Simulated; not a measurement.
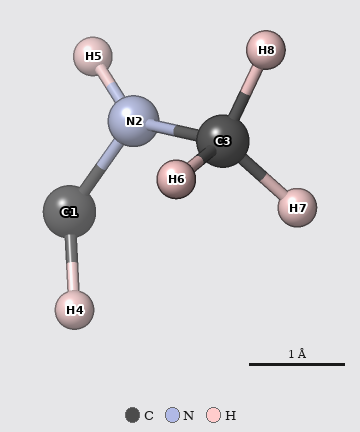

**Figure 1.** The starting structure (ball-and-stick view, seen at a tilt; atoms are numbered from 1 in the order of the input).

Geometry relaxation, with input and output: C2H5N

C2H5N, computed with RKS PBE-D4/def2-TZVP.

It belongs to a series of runs on one base structure; here: end point B relaxed. Figures and captions count atoms from 1; the log counts them from 0 in places.

## The input
```yaml
crystal:
  periodic: [false, false, false]
  atoms:
    - { symbol: C, position_ang: [-0.71505, 0.69282, -0.84004] }
    - { symbol: "N", position_ang: [0.39126, 0.58853, -0.26661] }
    - { symbol: C, position_ang: [0.63312, -0.49115, 0.65298] }
    - { symbol: H, position_ang: [-1.56403, 0.01197, -0.70283] }
    - { symbol: H, position_ang: [0.77436, 1.43551, -0.73294] }
    - { symbol: H, position_ang: [-0.08237, -0.4808, 1.47911] }
    - { symbol: H, position_ang: [0.55539, -1.45991, 0.15374] }
    - { symbol: H, position_ang: [1.64023, -0.37558, 1.0505] }
basis:
  gaussian: { orbitals: def2-TZVP }
hamiltonian:
  xc: pbe
  dispersion: d4
relax:
  f_tol: 0.02
  max_steps: 50
```

Launched with:
```bash
dft run input.yaml --threads 2 --pin off --max-ram 3072MiB --backend cpu --events-out ev --progress --plain --runs-dir out
```

## Log
```
The last accepted step is kept in [file] (removed where the run ends without a failure and the disk answers)
Engine: dft, x86_64-unknown-linux-gnu
Functional definition: PBE
  parameter kappa = 0.804
  parameter beta = 0.06672455060314922
  exchange = pbe_x(kappa = kappa, mu = beta*pi^2/3)
  correlation = pbe_c(beta = beta)
735 factors; their error is unknown
mean field evaluation 1: about -3628.7566 eV, gradient 6.4e1 eV
mean field evaluation 2: about -3612.9216 eV, gradient 1.0e2 eV
mean field evaluation 4: about -3638.1077 eV, gradient 1.2e1 eV
mean field evaluation 8: about -3638.3641 eV, gradient 4.4e-1 eV
mean field evaluation 16: about -3638.3644 eV, gradient 4.8e-5 eV
mean field -3638.36440610 eV, -133.7074257520 hartree, gradient 4.8e-5 eV, S^2 0.000000; 0 other end points of the search recorded, 0 dependent functions left out
the calculation of the forces begins
reference -3638.36444047 eV, -133.7074270154 hartree; 12, 12 occupied and 111, 111 virtual orbitals, 735 factors
relax step   1: F+E_penalty+E_count = -3638.46022418 eV  Δ(F+E_penalty+E_count) = +0.000e0 eV  max|allowed force component| = 4.410e0 eV/Å  Δτ_max = 0.0000 Å  (27 SCF iters, accepted)
these checks for a lower state are left out or cut short: starts, cluster_reference, orbital_swaps, neighbouring_geometries, increment
735 factors; their error is unknown
mean field -3639.09215613 eV, -133.7341700724 hartree, gradient 1.4e-5 eV, S^2 0.000000; 0 other end points of the search recorded, 0 dependent functions left out
[... from here on the field's lines of each further geometry are left out, up to the last ...]
relax step   2: F+E_penalty+E_count = -3639.18721845 eV  Δ(F+E_penalty+E_count) = -7.270e-1 eV  max|allowed force component| = 1.466e0 eV/Å  Δτ_max = 0.1035 Å  (29 SCF iters, accepted)
relax step   3: F+E_penalty+E_count = -3639.65799673 eV  Δ(F+E_penalty+E_count) = -4.708e-1 eV  max|allowed force component| = 1.264e0 eV/Å  Δτ_max = 0.1963 Å  (30 SCF iters, accepted)
relax step   4: F+E_penalty+E_count = -3639.66613546 eV  Δ(F+E_penalty+E_count) = -8.139e-3 eV  max|allowed force component| = 1.312e0 eV/Å  Δτ_max = 0.1321 Å  (30 SCF iters, accepted)
relax step   5: F+E_penalty+E_count = -3639.71354807 eV  Δ(F+E_penalty+E_count) = -4.741e-2 eV  max|allowed force component| = 5.577e-1 eV/Å  Δτ_max = 0.2000 Å  (30 SCF iters, accepted)
relax step   6: F+E_penalty+E_count = -3639.73841482 eV  Δ(F+E_penalty+E_count) = -2.487e-2 eV  max|allowed force component| = 1.851e-1 eV/Å  Δτ_max = 0.1071 Å  (30 SCF iters, accepted)
relax step   7: F+E_penalty+E_count = -3639.74347457 eV  Δ(F+E_penalty+E_count) = -5.060e-3 eV  max|allowed force component| = 1.797e-1 eV/Å  Δτ_max = 0.0433 Å  (31 SCF iters, accepted)
relax step   8: F+E_penalty+E_count = -3639.75032200 eV  Δ(F+E_penalty+E_count) = -6.847e-3 eV  max|allowed force component| = 2.256e-1 eV/Å  Δτ_max = 0.0932 Å  (30 SCF iters, accepted)
relax step   9: F+E_penalty+E_count = -3639.76528998 eV  Δ(F+E_penalty+E_count) = -1.497e-2 eV  max|allowed force component| = 2.070e-1 eV/Å  Δτ_max = 0.1523 Å  (29 SCF iters, accepted)
relax step  10: F+E_penalty+E_count = -3639.74839660 eV  Δ(F+E_penalty+E_count) = +1.689e-2 eV  max|allowed force component| = 4.847e-1 eV/Å  Δτ_max = 0.1417 Å  (30 SCF iters, rejected (line search))
relax step  11: F+E_penalty+E_count = -3639.77117387 eV  Δ(F+E_penalty+E_count) = -5.884e-3 eV  max|allowed force component| = 9.943e-2 eV/Å  Δτ_max = 0.0618 Å  (30 SCF iters, accepted)
relax step  12: F+E_penalty+E_count = -3639.76147178 eV  Δ(F+E_penalty+E_count) = +9.702e-3 eV  max|allowed force component| = 2.526e-1 eV/Å  Δτ_max = 0.0982 Å  (31 SCF iters, rejected (line search))
relax step  13: F+E_penalty+E_count = -3639.77095006 eV  Δ(F+E_penalty+E_count) = +2.238e-4 eV  max|allowed force component| = 1.887e-1 eV/Å  Δτ_max = 0.0490 Å  (31 SCF iters, rejected (line search))
relax step  14: F+E_penalty+E_count = -3639.77207026 eV  Δ(F+E_penalty+E_count) = -8.964e-4 eV  max|allowed force component| = 1.998e-2 eV/Å  Δτ_max = 0.0244 Å  (31 SCF iters, accepted)
relax step  15: F+E_penalty+E_count = -3639.77232522 eV  Δ(F+E_penalty+E_count) = -2.550e-4 eV  max|allowed force component| = 2.838e-2 eV/Å  Δτ_max = 0.0239 Å  (31 SCF iters, accepted)
relax step  16: F+E_penalty+E_count = -3639.77236148 eV  Δ(F+E_penalty+E_count) = -3.626e-5 eV  max|allowed force component| = 2.190e-2 eV/Å  Δτ_max = 0.0024 Å  (33 SCF iters, accepted)
the calculation of the forces begins
reference -3639.67753846 eV, -133.7556824763 hartree; 12, 12 occupied and 111, 111 virtual orbitals, 735 factors
relax step  17: F+E_penalty+E_count = -3639.77239895 eV  Δ(F+E_penalty+E_count) = -3.747e-5 eV  max|allowed force component| = 2.265e-3 eV/Å  Δτ_max = 0.0041 Å  (33 SCF iters, accepted)
```

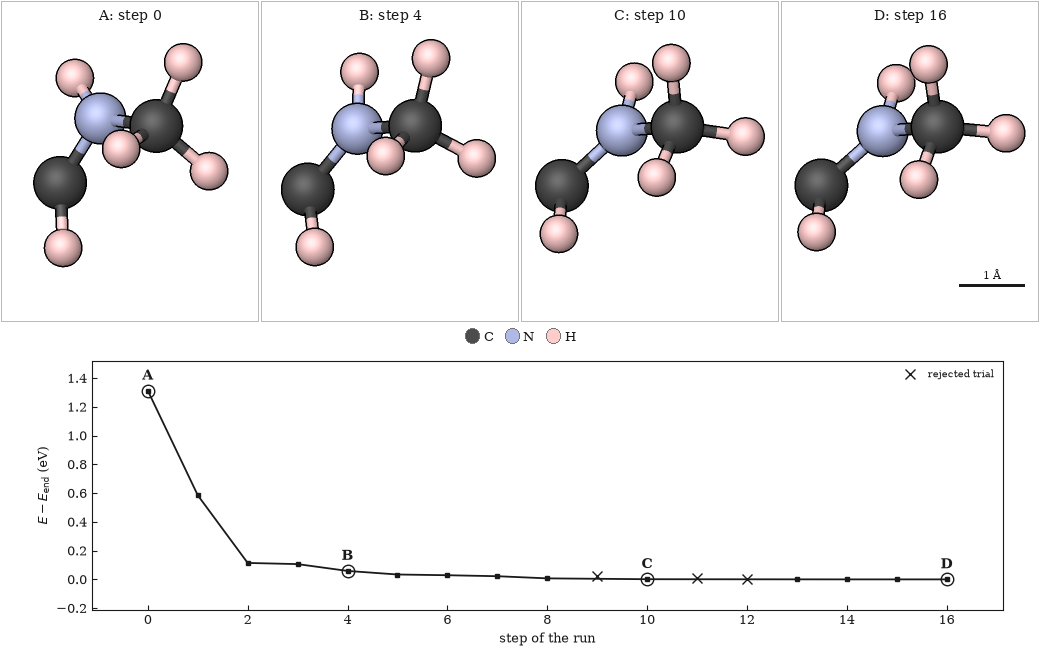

**Figure 2.** Frames of the relaxation (ball-and-stick view, seen at a tilt) above the curves, on which the letters mark them (the first geometry is step 0 here and step 1 in the log).

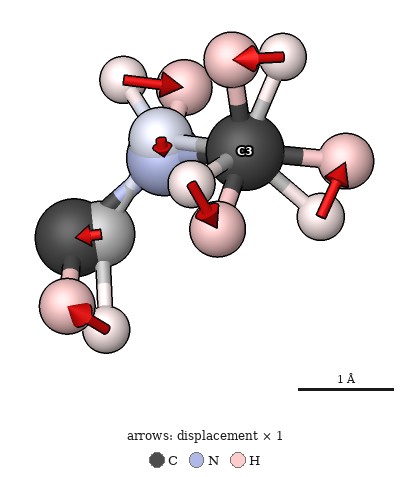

**Figure 3.** Start (faint) and end (solid) with the displacements as red arrows, at true length (ball-and-stick view, seen at a tilt). The two geometries are laid on each other by the best rigid fit. The largest move after the best rigid fit is that of H7, 0.66 Å. By element the largest moves are H 0.66 Å, C 0.29 Å, N 0.23 Å. Among the contacts that change: C1–N2 1.250 → 1.307 Å, N2–C3 1.439 → 1.476 Å, C1–H4 1.097 → 1.121 Å, N2–H5 1.040 → 1.025 Å. Among the angles that change: C3–N2–H5 146.7° → 112.8°, C1–N2–H5 93.0° → 116.8°, N2–C1–H4 125.1° → 105.9°. After 16 geometry steps the energy has fallen by 1.312 eV. Largest force component: 4.4 eV/Å at the start, 0.0023 eV/Å at the end. The line search rejected the trial steps at points 9, 11, 12 (counted from 0) and went back. (Atoms are counted from 1 in the order of the input.)

```
735 factors; their error is unknown
mean field -3639.67750315 eV, -133.7556811789 hartree, gradient 9.7e-6 eV, S^2 0.000000; 1 other end points of the search recorded, 0 dependent functions left out
the calculation of the forces begins
reference -3639.67753846 eV, -133.7556824763 hartree; 12, 12 occupied and 111, 111 virtual orbitals, 735 factors
Total energy: -3639.77243426 eV, -133.7591698325 hartree
Atom 0 at    -0.902959     0.888751    -0.847442 Å, force     0.001409     0.000704    -0.000810 eV/Å
Atom 1 at     0.271843     0.477656    -0.448167 Å, force    -0.001983     0.002052    -0.002265 eV/Å
Atom 2 at     0.640544    -0.485347     0.607766 Å, force     0.001309     0.000639    -0.000298 eV/Å
Atom 3 at    -1.649909     0.350513    -0.208378 Å, force     0.000977    -0.000429     0.001094 eV/Å
Atom 4 at     1.087261     0.870828    -0.928911 Å, force    -0.001708    -0.001629     0.001590 eV/Å
Atom 5 at    -0.282082    -0.852755     1.072274 Å, force     0.000274    -0.000631    -0.000904 eV/Å
Atom 6 at     1.199662    -1.330063     0.178017 Å, force    -0.000201    -0.000119     0.001435 eV/Å
Atom 7 at     1.268549     0.001808     1.368752 Å, force    -0.000077    -0.000587     0.000158 eV/Å
Dipole moment:     0.551048    -0.408144     0.427460 e Å
```

## Trajectory as extended XYZ (Å, eV, eV/Å), 17 frames, from step=1 to step=17
```
8
Properties=species:S:1:pos:R:3:forces:R:3 step=1 energy=-3638.46022
C    -0.7150    0.6928   -0.8400   -4.4096   2.0230  -3.4882
N     0.3913    0.5885   -0.2666    0.0368   0.2612  -0.1618
C     0.6331   -0.4911    0.6530    1.8033  -0.3910   1.0854
H    -1.5640    0.0120   -0.7028    0.2873  -0.9683   0.8534
H     0.7744    1.4355   -0.7329    1.9529  -0.8555   1.5111
H    -0.0824   -0.4808    1.4791   -0.1144   0.2596   0.0448
H     0.5554   -1.4599    0.1537    0.0498  -0.0212  -0.2640
H     1.6402   -0.3756    1.0505    0.3940  -0.3078   0.4194
8
Properties=species:S:1:pos:R:3:forces:R:3 step=2 energy=-3639.18722
C    -0.7881    0.7341   -0.9006   -1.4655   0.7001  -1.1925
N     0.3458    0.5886   -0.2864   -1.3006   0.5823  -1.0019
C     0.6532   -0.4868    0.6580    0.8843   0.0079   0.3771
H    -1.5845   -0.0154   -0.6947    0.3999  -0.4795   0.5491
H     0.8385    1.4058   -0.6816    1.4340  -0.8738   1.2963
H    -0.0702   -0.4590    1.4804   -0.0222   0.0579   0.0191
H     0.5728   -1.4511    0.1439    0.0182  -0.0138  -0.0620
H     1.6654   -0.3947    1.0750    0.0519   0.0189   0.0148
8
Properties=species:S:1:pos:R:3:forces:R:3 step=3 energy=-3639.65800
C    -0.8766    0.7843   -0.9797    0.2189  -0.7805   0.6954
N     0.2590    0.5925   -0.3269    0.2805   1.2641  -0.8415
C     0.6476   -0.4704    0.6421   -0.2734   0.0299  -0.1318
H    -1.5555   -0.0673   -0.6407    0.1929   0.3300  -0.1647
H     0.9743    1.3286   -0.5627   -0.4065  -1.0110   0.5763
H    -0.0628   -0.4484    1.4787    0.0157  -0.0525   0.0151
H     0.5823   -1.4438    0.1381    0.0004  -0.0125   0.0365
H     1.6646   -0.3541    1.0450   -0.0286   0.2326  -0.1852
8
Properties=species:S:1:pos:R:3:forces:R:3 step=4 energy=-3639.66613
C    -0.8834    0.7540   -0.9638    1.2429   1.0492  -0.1659
N     0.2779    0.5751   -0.3630   -1.3120  -0.4058   0.1040
C     0.6324   -0.4750    0.6234   -0.1037   0.1201  -0.1405
H    -1.5734   -0.0172   -0.6204   -0.2857  -0.7862   0.2830
H     1.0172    1.2660   -0.4770    0.0415   0.1181  -0.3568
H    -0.0819   -0.4698    1.4562    0.0398   0.0792   0.0484
H     0.6085   -1.4694    0.1575    0.1105   0.0565  -0.0595
H     1.6355   -0.2422    0.9810    0.2667  -0.2310   0.2874
8
Properties=species:S:1:pos:R:3:forces:R:3 step=5 energy=-3639.71355
C    -0.8898    0.8159   -0.9438   -0.0801   0.0593  -0.1667
N     0.2433    0.5547   -0.3545    0.1422   0.2198  -0.1007
C     0.6308   -0.4621    0.6272    0.1157  -0.5577   0.3056
H    -1.6408    0.0828   -0.5659   -0.0209  -0.0940   0.1836
H     1.0451    1.1281   -0.6192    0.0393   0.1990  -0.1162
H    -0.1306   -0.5797    1.4092   -0.0845   0.0486  -0.1126
H     0.7941   -1.4341    0.1350   -0.0882   0.0251  -0.0109
H     1.5808   -0.1843    1.1058   -0.0235   0.0998   0.0179
8
Properties=species:S:1:pos:R:3:forces:R:3 step=6 energy=-3639.73841
C    -0.8869    0.8092   -0.9299   -0.1420   0.0888  -0.0232
N     0.2651    0.5613   -0.3690   -0.0940  -0.0742  -0.0767
C     0.6302   -0.4668    0.6226    0.1851  -0.1151   0.1121
H    -1.6243    0.1068   -0.4628    0.0217  -0.0182   0.0262
H     1.0602    1.1118   -0.6977    0.1178   0.0379   0.0090
H    -0.1872   -0.6194    1.3340   -0.1274   0.0589  -0.0309
H     0.8466   -1.4208    0.1224    0.0116  -0.0238  -0.0508
H     1.5292   -0.1607    1.1743    0.0272   0.0456   0.0343
8
Properties=species:S:1:pos:R:3:forces:R:3 step=7 energy=-3639.74348
C    -0.8914    0.8156   -0.9171   -0.0835   0.0825  -0.0510
N     0.2695    0.5551   -0.3806   -0.0544  -0.0569  -0.0302
C     0.6305   -0.4671    0.6194    0.1797  -0.0649   0.0188
H    -1.6160    0.1180   -0.4276   -0.0634  -0.0189   0.0280
H     1.0671    1.0957   -0.7218    0.0932   0.0181   0.0056
H    -0.2079   -0.6330    1.2984   -0.1678   0.0400   0.0497
H     0.8748   -1.4166    0.1264    0.0435  -0.0593  -0.0807
H     1.5063   -0.1463    1.1967    0.0526   0.0595   0.0599
8
Properties=species:S:1:pos:R:3:forces:R:3 step=8 energy=-3639.75032
C    -0.8986    0.8293   -0.8947   -0.0218   0.0748  -0.0597
N     0.2750    0.5389   -0.4030    0.0337  -0.0644   0.0228
C     0.6330   -0.4688    0.6134    0.0499   0.0426  -0.0874
H    -1.6098    0.1612   -0.3511   -0.1680  -0.0100   0.0167
H     1.0802    1.0423   -0.7827    0.0683   0.0187  -0.0166
H    -0.2451   -0.6735    1.2231   -0.2256  -0.0316   0.1273
H     0.9554   -1.3990    0.1367    0.0971  -0.1562  -0.1303
H     1.4429   -0.1090    1.2523    0.1663   0.1261   0.1272
8
Properties=species:S:1:pos:R:3:forces:R:3 step=9 energy=-3639.76529
C    -0.9060    0.8596   -0.8746    0.1836   0.0367   0.0207
N     0.2739    0.5027   -0.4283   -0.2070  -0.0532   0.0360
C     0.6434   -0.4823    0.6153    0.0011   0.1161  -0.1019
H    -1.6688    0.2810   -0.2889    0.1418  -0.0245   0.0179
H     1.0902    0.9499   -0.8627   -0.0963  -0.0620   0.0233
H    -0.2631   -0.7754    1.1514   -0.1003  -0.0233   0.0120
H     1.1029   -1.3693    0.1601    0.0306  -0.0592  -0.0565
H     1.3604   -0.0448    1.3216    0.0464   0.0694   0.0486
8
Properties=species:S:1:pos:R:3:forces:R:3 step=10 energy=-3639.74840 accepted=F
C    -0.9102    0.8893   -0.8420    0.2477  -0.1163   0.1232
N     0.2754    0.4800   -0.4513    0.0344   0.0703  -0.2018
C     0.6443   -0.4848    0.6099    0.0608  -0.1190   0.2125
H    -1.6616    0.3599   -0.1865    0.2198   0.0835  -0.0876
H     1.1009    0.8509   -0.9589   -0.4404  -0.1082   0.2373
H    -0.3066   -0.8599    1.0480    0.4847   0.0968  -0.1207
H     1.2308   -1.3309    0.1748   -0.2839   0.3808   0.2481
H     1.2598    0.0169    1.3999   -0.3231  -0.2879  -0.4111
8
Properties=species:S:1:pos:R:3:forces:R:3 step=11 energy=-3639.77117
C    -0.9034    0.8803   -0.8576   -0.0450  -0.0258  -0.0107
N     0.2706    0.4911   -0.4382    0.0994  -0.0422   0.0325
C     0.6402   -0.4832    0.6118    0.0031   0.0388  -0.0648
H    -1.6497    0.3115   -0.2446   -0.0121   0.0302   0.0134
H     1.0876    0.9044   -0.9007   -0.0217  -0.0072   0.0303
H    -0.2780   -0.8167    1.1081   -0.0194  -0.0043   0.0005
H     1.1539   -1.3484    0.1670    0.0042  -0.0039  -0.0063
H     1.3118   -0.0175    1.3481   -0.0086   0.0144   0.0050
8
Properties=species:S:1:pos:R:3:forces:R:3 step=12 energy=-3639.76147 accepted=F
C    -0.9026    0.8702   -0.8660   -0.1751   0.1262   0.2526
N     0.2698    0.4682   -0.4578    0.2005   0.0105   0.0260
C     0.6393   -0.4887    0.6049    0.0091   0.0284   0.0944
H    -1.6414    0.3785   -0.1733    0.0145  -0.0845  -0.2317
H     1.0878    0.8763   -0.9233   -0.0210  -0.1240  -0.0953
H    -0.2905   -0.8654    1.0568    0.1256   0.0296  -0.0252
H     1.2150   -1.3297    0.1793   -0.0758   0.1043   0.0586
H     1.2555    0.0120    1.3733   -0.0777  -0.0907  -0.0795
8
Properties=species:S:1:pos:R:3:forces:R:3 step=13 energy=-3639.77095 accepted=F
C    -0.9063    0.8865   -0.8511    0.1887  -0.0050   0.0228
N     0.2703    0.4769   -0.4455   -0.1151   0.1052  -0.1120
C     0.6391   -0.4822    0.6047   -0.0145  -0.1186   0.1424
H    -1.6510    0.3483   -0.2122   -0.0313  -0.0322   0.0182
H     1.0926    0.8685   -0.9158   -0.0514   0.0392  -0.0588
H    -0.2800   -0.8503    1.0785    0.0242   0.0154  -0.0205
H     1.1944   -1.3292    0.1738   -0.0004  -0.0016   0.0010
H     1.2738    0.0030    1.3616   -0.0001  -0.0024   0.0069
8
Properties=species:S:1:pos:R:3:forces:R:3 step=14 energy=-3639.77207
C    -0.9030    0.8821   -0.8532   -0.0078   0.0009  -0.0060
N     0.2726    0.4849   -0.4429   -0.0082  -0.0200   0.0165
C     0.6404   -0.4837    0.6093    0.0029   0.0060  -0.0131
H    -1.6493    0.3282   -0.2268   -0.0004   0.0083   0.0032
H     1.0878    0.8910   -0.9126    0.0084  -0.0010   0.0018
H    -0.2809   -0.8315    1.0912   -0.0008   0.0024  -0.0052
H     1.1730   -1.3414    0.1716    0.0071   0.0024   0.0006
H     1.2924   -0.0083    1.3572   -0.0012   0.0010   0.0022
8
Properties=species:S:1:pos:R:3:forces:R:3 step=15 energy=-3639.77232
C    -0.9030    0.8867   -0.8485    0.0098   0.0009   0.0049
N     0.2726    0.4792   -0.4471   -0.0258   0.0050  -0.0117
C     0.6404   -0.4843    0.6074    0.0034  -0.0252   0.0284
H    -1.6483    0.3452   -0.2101   -0.0025   0.0019  -0.0037
H     1.0877    0.8748   -0.9258    0.0078   0.0032  -0.0054
H    -0.2835   -0.8480    1.0746    0.0254   0.0088  -0.0093
H     1.1941   -1.3329    0.1763   -0.0064   0.0195   0.0112
H     1.2729    0.0006    1.3671   -0.0118  -0.0141  -0.0143
8
Properties=species:S:1:pos:R:3:forces:R:3 step=16 energy=-3639.77236
C    -0.9031    0.8877   -0.8481    0.0076  -0.0023   0.0034
N     0.2722    0.4782   -0.4480   -0.0128   0.0112  -0.0043
C     0.6404   -0.4847    0.6074    0.0030  -0.0219   0.0204
H    -1.6488    0.3472   -0.2094   -0.0023   0.0013  -0.0029
H     1.0876    0.8737   -0.9264    0.0023  -0.0005  -0.0053
H    -0.2830   -0.8497    1.0739    0.0180   0.0064  -0.0075
H     1.1962   -1.3321    0.1772   -0.0060   0.0143   0.0074
H     1.2715    0.0012    1.3674   -0.0098  -0.0083  -0.0113
8
Properties=species:S:1:pos:R:3:forces:R:3 step=17 energy=-3639.77240
C    -0.9030    0.8888   -0.8474    0.0014   0.0007  -0.0008
N     0.2718    0.4777   -0.4482   -0.0020   0.0021  -0.0023
C     0.6405   -0.4853    0.6078    0.0013   0.0006  -0.0003
H    -1.6499    0.3505   -0.2084    0.0010  -0.0004   0.0011
H     1.0873    0.8708   -0.9289   -0.0017  -0.0016   0.0016
H    -0.2821   -0.8528    1.0723    0.0003  -0.0006  -0.0009
H     1.1997   -1.3301    0.1780   -0.0002  -0.0001   0.0014
H     1.2685    0.0018    1.3688   -0.0001  -0.0006   0.0002
```

## Key numbers

- outcome: converged
- total energy: −3639.7724 eV
- mean-field energy: −3639.6775 eV
- largest force (length of the vector) at the end: 0.004 eV/Å
- hardware: 2 threads of AMD EPYC (Zen 3), 16 GiB of memory available, shared host
- wall time: 16 s (CPU time 29 s)
- peak memory: 0.19 GiB
